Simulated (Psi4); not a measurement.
GaNH$_{3}$: property calculation

GaNH$_{3}$, multiplicity 2, computed with TPSS/cc-pVTZ, UKS (Psi4 1.11).

The geometry comes from this level: PBE0-D4/def2-TZVP.

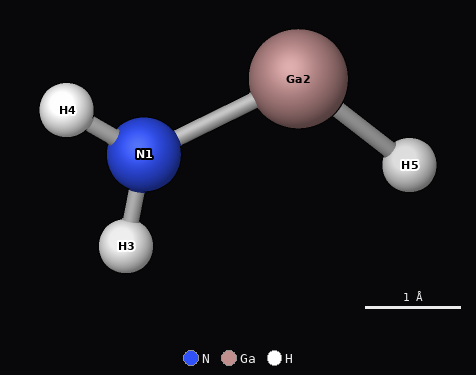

*The structure (ball-and-stick view, seen at a tilt; atoms are numbered from 1 in the order of the input). Sticks mark near contacts.*

Bond lengths as drawn: Ga–H 1.59 Å, Ga–N 1.83 Å and H–N 1.01 Å.

**The input (gah3n.py)**
```python
import psi4

psi4.set_memory('1600 MB')
psi4.set_num_threads(1)
psi4.set_output_file('gah3n.out', False)

mol = psi4.geometry("""
0 2
N     -0.211900    -0.684000     0.064700
Ga     0.815500     0.782900     0.417000
H     -0.946800    -0.701300    -0.625100
H     -0.115200    -1.569300     0.532000
H      0.508200     2.097900    -0.430100
symmetry c1
""")

options = {'basis': 'cc-pVTZ', 'reference': 'uks', 'puream': True, 'scf_type': 'df', 'dft_radial_points': 99, 'dft_spherical_points': 590, 'df_basis_scf': 'def2-universal-jfit', 'maxiter': 100}
psi4.set_options(options)

E, wfn = psi4.energy('tpss', return_wfn=True)
psi4.oeprop(wfn, 'DIPOLE', 'QUADRUPOLE', 'MULLIKEN_CHARGES', 'LOWDIN_CHARGES')
print('E =', round(E, 9))
```

Command:
```bash
python gah3n.py
```

**The program's output**
```
Psi4 1.11 release

   => Loading Basis Set <=

    Name: CC-PVTZ
    Role: ORBITAL
    Keyword: BASIS

         ---------------------------------------------------------
                                   SCF
                              UKS Reference
                        1 Threads,   1525 MiB Core
         ---------------------------------------------------------

  ==> Geometry <==

    Molecular point group: c1
    Full point group: C1

    Geometry (in Angstrom), charge = 0, multiplicity = 2:

       Center              X                  Y                   Z               Mass
    ------------   -----------------  -----------------  -----------------  -----------------
         N           -0.824839142287    -1.198352364469    -0.274101045273    14.003074004430
         GA           0.202560857713     0.268547635531     0.078198954727    68.925573500000
         H           -1.559739142287    -1.215652364469    -0.963901045273     1.007825032230
         H           -0.728139142287    -2.083652364469     0.193198954727     1.007825032230
         H           -0.104739142287     1.583547635531    -0.768901045273     1.007825032230

  Running in c1 symmetry.

  Rotational constants: A =      5.00857  B =      0.34756  C =      0.32501 [cm^-1]
  Rotational constants: A = 150153.08461  B =  10419.73451  C =   9743.58766 [MHz]
  Nuclear repulsion =   95.419926874908640

  Charge       = 0
  Multiplicity = 2
  Electrons    = 41
  Nalpha       = 21
  Nbeta        = 20

  ==> Algorithm <==

  SCF Algorithm Type is DF.
  DIIS enabled.
  MOM disabled.
  Fractional occupation disabled.
  Guess Type is SAD.
  Energy threshold   = 1.00e-06
  Density threshold  = 1.00e-06
  Integral threshold = 1.00e-12

  ==> Primary Basis <==

  Basis Set: CC-PVTZ
    Blend: CC-PVTZ
    Number of shells: 43
    Number of basis functions: 115
    Number of Cartesian functions: 129
    Spherical Harmonics?: true
    Max angular momentum: 3

  ==> DFT Potential <==

   => LibXC <=

    Version 7.1.2

   => Composite Functional: TPSS <=

    TPSS Meta-GGA XC Functional

    Deriv               =              1
    GGA                 =           TRUE
    Meta                =           TRUE

    Exchange Hybrid     =          FALSE
    MP2 Hybrid          =          FALSE

   => Exchange Functionals <=

    1.0000   XC_MGGA_X_TPSS

   => Correlation Functionals <=

    1.0000   XC_MGGA_C_TPSS

   => LibXC Density Thresholds  <==

    XC_MGGA_C_TPSS:  1.00E-15
    XC_MGGA_X_TPSS:  1.00E-15

   => Molecular Quadrature <=

    Radial Scheme          =       TREUTLER
    Pruning Scheme         =           NONE
    Nuclear Scheme         =       TREUTLER

    Blocking Scheme        =         OCTREE
    BS radius alpha        =              1
    Pruning alpha          =              1
    Radial Points          =             99
    Spherical Points       =            590
    Total Points           =         279912
    Total Blocks           =           2070
    Max Points             =            256
    Max Functions          =            115
    Weights Tolerance      =       1.00E-15

   => Loading Basis Set <=

    Name: DEF2-UNIVERSAL-JFIT
    Role: JKFIT
    Keyword: DF_BASIS_SCF

  ==> Integral Setup <==

  DFHelper Memory: AOs need 0.017 GiB; user supplied 0.017 GiB.
  SCF_SUBTYPE=INCORE selected. In-core MEM_DF algorithm will be used.
  Using in-core AOs.

  ==> MemDFJK: Density-Fitted J/K Matrices <==

    J tasked:                   Yes
    K tasked:                    No
    wK tasked:                   No
    Memory [MiB]:                17
    Algorithm:                 Core
    Schwarz Cutoff:           1E-12
    Mask sparsity (%):       0.3327
    Fitting Condition:        1E-10

   => Auxiliary Basis Set <=

  Basis Set: DEF2-UNIVERSAL-JFIT
    Blend: DEF2-UNIVERSAL-JFIT
    Number of shells: 48
    Number of basis functions: 140
    Number of Cartesian functions: 170
    Spherical Harmonics?: true
    Max angular momentum: 4

  Cached 50.0% of DFT collocation blocks in 0.993 [GiB].

  Minimum eigenvalue in the overlap matrix is 1.5960189748E-03.
  Reciprocal condition number of the overlap matrix is 2.6773274812E-04.
    Using symmetric orthogonalization.

  ==> Pre-Iterations <==

  SCF Guess: Superposition of Atomic Densities via on-the-fly atomic UHF (no occupation information).

   -------------------------
    Irrep   Nso     Nmo
   -------------------------
     A        115     115
   -------------------------
    Total     115     115
   -------------------------

  ==> Iterations <==

                           Total Energy        Delta E     RMS |[F,P]|

   @DF-UKS iter SAD: -1978.03895105808442   -1.97804e+03   0.00000e+00
   @DF-UKS iter   1: -1979.93852579358395   -1.89957e+00   1.85021e-02 DIIS/ADIIS
   @DF-UKS iter   2: -1939.33949482397020    4.05990e+01   9.09858e-02 DIIS/ADIIS
   @DF-UKS iter   3: -1979.36427563187408   -4.00248e+01   2.24356e-02 DIIS/ADIIS
   @DF-UKS iter   4: -1981.20282106244281   -1.83855e+00   6.22784e-03 DIIS/ADIIS
   @DF-UKS iter   5: -1981.40419465370564   -2.01374e-01   2.54668e-03 DIIS/ADIIS
   @DF-UKS iter   6: -1981.43741925638915   -3.32246e-02   4.69806e-04 DIIS/ADIIS
   @DF-UKS iter   7: -1981.43974264207327   -2.32339e-03   7.41393e-05 DIIS
   @DF-UKS iter   8: -1981.43976556971984   -2.29276e-05   2.36366e-05 DIIS
   @DF-UKS iter   9: -1981.43977030649467   -4.73677e-06   4.04778e-06 DIIS
   @DF-UKS iter  10: -1981.43977043800442   -1.31510e-07   1.39005e-06 DIIS
   @DF-UKS iter  11: -1981.43977046335931   -2.53549e-08   4.16942e-07 DIIS
  Energy and wave function converged.

  ==> Post-Iterations <==

   Electrons on quadrature grid:
      Nalpha   =   20.9999999886 ; deviation = -1.136e-08
      Nbeta    =   20.0000000064 ; deviation = 6.376e-09
      Ntotal   =   40.9999999950 ; deviation = -4.987e-09

   @Spin Contamination Metric:   4.118801419E-03
   @S^2 Expected:                7.500000000E-01
   @S^2 Observed:                7.541188014E-01
   @S   Expected:                5.000000000E-01
   @S   Observed:                5.000000000E-01

    Orbital Energies [Eh]
    ---------------------

    Alpha Occupied:

       1A   -371.570106     2A    -45.458213     3A    -40.227952
       4A    -40.226074     5A    -40.224611     6A    -14.082354
       7A     -5.317045     8A     -3.619705     9A     -3.614463
      10A     -3.611508    11A     -0.783700    12A     -0.725513
      13A     -0.724331    14A     -0.722124    15A     -0.720845
      16A     -0.710892    17A     -0.437432    18A     -0.412846
      19A     -0.306838    20A     -0.223723    21A     -0.173494

    Alpha Virtual:

      22A     -0.058142    23A      0.006353    24A      0.058016
      25A      0.070736    26A      0.090043    27A      0.097942
      28A      0.169692    29A      0.170918    30A      0.176117
      31A      0.182295    32A      0.214349    33A      0.238317
      34A      0.281518    35A      0.363337    36A      0.374563
      37A      0.443580    38A      0.446818    39A      0.519125
      40A      0.526481    41A      0.581730    42A      0.590703
      43A      0.643077    44A      0.707466    45A      0.778303
      46A      0.793430    47A      0.844895    48A      0.855841
      49A      0.887016    50A      0.889908    51A      0.919596
      52A      0.931241    53A      0.946272    54A      0.968106
      55A      1.052904    56A      1.062057    57A      1.120999
      58A      1.158417    59A      1.184821    60A      1.215961
      61A      1.318246    62A      1.378076    63A      1.393935
      64A      1.461072    65A      1.551147    66A      1.637965
      67A      1.695503    68A      1.708842    69A      1.803214
      70A      1.907928    71A      1.988147    72A      2.329700
      73A      2.512521    74A      2.747139    75A      2.825403
      76A      2.887755    77A      3.113638    78A      3.147352
      79A      3.238466    80A      3.242899    81A      3.310941
      82A      3.324250    83A      3.426698    84A      3.501294
      85A      3.516664    86A      3.560142    87A      3.570931
      88A      3.647046    89A      3.720810    90A      3.845790
      91A      3.860982    92A      3.891059    93A      3.926131
      94A      3.944585    95A      3.983758    96A      4.052555
      97A      4.116593    98A      4.169252    99A      4.198592
     100A      4.339394   101A      4.362916   102A      4.555303
     103A      4.556119   104A      4.670155   105A      4.753421
     106A      4.948357   107A      5.369775   108A      5.608346
     109A      5.650640   110A      5.681367   111A      5.758478
     112A      5.924743   113A      6.120507   114A      6.904852
     115A     11.744454

    Beta Occupied:

       1A   -371.569267     2A    -45.458198     3A    -40.227937
       4A    -40.225426     5A    -40.224209     6A    -14.081484
       7A     -5.316178     8A     -3.618575     9A     -3.612574
      10A     -3.611264    11A     -0.781924    12A     -0.722003
      13A     -0.720528    14A     -0.719979    15A     -0.716946
      16A     -0.708100    17A     -0.435395    18A     -0.398020
      19A     -0.288941    20A     -0.222920

    Beta Virtual:

      21A     -0.116682    22A     -0.038502    23A      0.013278
      24A      0.074332    25A      0.079330    26A      0.098762
      27A      0.104457    28A      0.183659    29A      0.187943
      30A      0.193754    31A      0.198252    32A      0.234102
      33A      0.248911    34A      0.294072    35A      0.373364
      36A      0.388616    37A      0.451084    38A      0.457972
      39A      0.519847    40A      0.533245    41A      0.589468
      42A      0.597520    43A      0.645635    44A      0.726270
      45A      0.793656    46A      0.800268    47A      0.869222
      48A      0.872661    49A      0.909682    50A      0.920311
      51A      0.943676    52A      0.957112    53A      0.961961
      54A      0.992144    55A      1.059665    56A      1.073282
      57A      1.140563    58A      1.174795    59A      1.197905
      60A      1.231318    61A      1.328804    62A      1.385201
      63A      1.404585    64A      1.465929    65A      1.555866
      66A      1.651042    67A      1.698596    68A      1.721638
      69A      1.808601    70A      1.917375    71A      2.004402
      72A      2.334546    73A      2.521195    74A      2.767356
      75A      2.843549    76A      2.888191    77A      3.116259
      78A      3.149238    79A      3.240816    80A      3.245005
      81A      3.329308    82A      3.347211    83A      3.435452
      84A      3.503493    85A      3.529723    86A      3.579479
      87A      3.605674    88A      3.671204    89A      3.722389
      90A      3.862800    91A      3.889953    92A      3.894520
      93A      3.928136    94A      3.946645    95A      3.998092
      96A      4.063431    97A      4.121220    98A      4.172435
      99A      4.200984   100A      4.341660   101A      4.365707
     102A      4.557531   103A      4.570493   104A      4.672338
     105A      4.755901   106A      4.951521   107A      5.372458
     108A      5.610625   109A      5.653157   110A      5.683790
     111A      5.759980   112A      5.926644   113A      6.123348
     114A      6.907560   115A     11.745474

    Final Occupation by Irrep:
              A
    DOCC [    20 ]
    SOCC [     1 ]
    NA   [    21 ]
    NB   [    20 ]

  @DF-UKS Final Energy: -1981.43977046335931

   => Energetics <=

    Nuclear Repulsion Energy =             95.4199268749086400
    One-Electron Energy =               -2949.8420212228538730
    Two-Electron Energy =                 956.0301579731155925
    DFT Exchange-Correlation Energy =     -83.0478340885295268
    Empirical Dispersion Energy =           0.0000000000000000
    VV10 Nonlocal Energy =                  0.0000000000000000
    Total Energy =                      -1981.4397704633593094

  UHF NO Occupations:
  HONO-2 :   19  A 1.9991527
  HONO-1 :   20  A 1.9990714
  HONO-0 :   21  A 1.0000000
  LUNO+0 :   22  A 0.0009286
  LUNO+1 :   23  A 0.0008473
  LUNO+2 :   24  A 0.0001624
  LUNO+3 :   25  A 0.0000481

Computation Completed

Properties will be evaluated at   0.000000,   0.000000,   0.000000 [a0]

Properties computed using the SCF density matrix

 Multipole Moments:

 ------------------------------------------------------------------------------------
     Multipole            Electronic (a.u.)      Nuclear  (a.u.)        Total (a.u.)
 ------------------------------------------------------------------------------------

 L = 1.  Multiply by 2.5417464519 to convert [e a0] to [Debye]
 Dipole X            :          3.3477186           -3.5661113           -0.2183927
 Dipole Y            :          2.9568466           -3.3622894           -0.4054429
 Dipole Z            :          1.9187852           -1.9542468           -0.0354616
 Magnitude           :                                                    0.4618840

 ------------------------------------------------------------------------------------

	total time  =         79 seconds =       1.32 minutes

Properties will be evaluated at   0.000000,   0.000000,   0.000000 [a0]
OEProp: No title given, name of density matrix used for the following properties is 'SCF alpha density'

 Multipole Moments:

 ------------------------------------------------------------------------------------
     Multipole            Electronic (a.u.)      Nuclear  (a.u.)        Total (a.u.)
 ------------------------------------------------------------------------------------

 L = 1.  Multiply by 2.5417464519 to convert [e a0] to [Debye]
 Dipole X            :          3.3477186           -3.5661113           -0.2183927
 Dipole Y            :          2.9568466           -3.3622894           -0.4054429
 Dipole Z            :          1.9187852           -1.9542468           -0.0354616
 Magnitude           :                                                    0.4618840

 L = 2.  Multiply by 1.3450342976 to convert [e a0^2] to [Debye ang]
 Quadrupole XX       :        -49.3374634           32.1696458          -17.1678177
 Quadrupole XY       :        -41.6233931           42.3274028            0.7040098
 Quadrupole XZ       :        -12.2749889           12.5592881            0.2842992
 Quadrupole YY       :        -90.6254207           73.6176175          -17.0078032
 Quadrupole YZ       :         -8.5969918            8.9344814            0.3374897
 Quadrupole ZZ       :        -25.7695173            8.1174836          -17.6520337
 Traceless XX        :          5.9066704           -5.7986032            0.1080672
 Traceless YY        :        -35.3812868           35.6493685            0.2680817
 Traceless ZZ        :         29.4746165          -29.8507653           -0.3761489

 ------------------------------------------------------------------------------------
  Mulliken Charges: (a.u.)
   Center  Symbol    Alpha    Beta     Spin     Total
       1     N     3.62529  3.61743  0.00786 -0.24271
       2    GA    15.89084 15.10696  0.78388  0.00220
       3     H     0.44761  0.42299  0.02462  0.12940
       4     H     0.43000  0.43196 -0.00196  0.13804
       5     H     0.60627  0.42066  0.18561 -0.02693

   Total alpha = 21.00000, Total beta = 20.00000, Total charge =  0.00000

  Lowdin Charges: (a.u.)
   Center  Symbol    Alpha    Beta     Spin     Total
       1     N     3.38648  3.35654  0.02994  0.25698
       2    GA    15.87012 15.03114  0.83899  0.09874
       3     H     0.56289  0.54437  0.01852 -0.10727
       4     H     0.55530  0.55369  0.00160 -0.10899
       5     H     0.62521  0.51425  0.11095 -0.13946

  Total alpha = 21.00000, Total beta = 20.00000, Total charge =  0.00000
```

**Standard output**
```
E = -1981.439770463
```

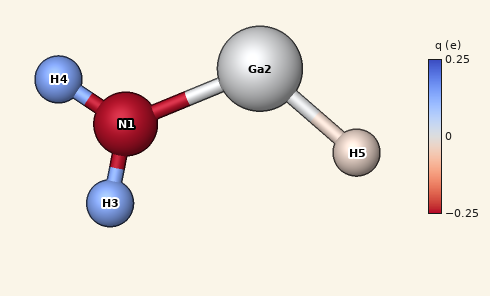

*Mulliken charges, as the colour of each atom (ball-and-stick view, seen on its broad side; atoms are numbered from 1 in the order of the input; Mulliken charges depend strongly on the basis).*

By element: N −0.24, Ga 0.00 and H −0.03 to +0.14 e.

**Results in brief**

| quantity | value |
| --- | --- |
| outcome | converged |
| total energy | −1981.439770 hartree |
| basis functions | 115 |
| ⟨S²⟩ | 0.754 |
| dipole moment | 1.17 D |
| hardware | 1 thread of Intel Xeon @ 2.50GHz (Skylake/Cascade Lake), 12 GiB of memory available, shared host |
| wall time | 81 s |
| peak memory | 1.6 GiB |
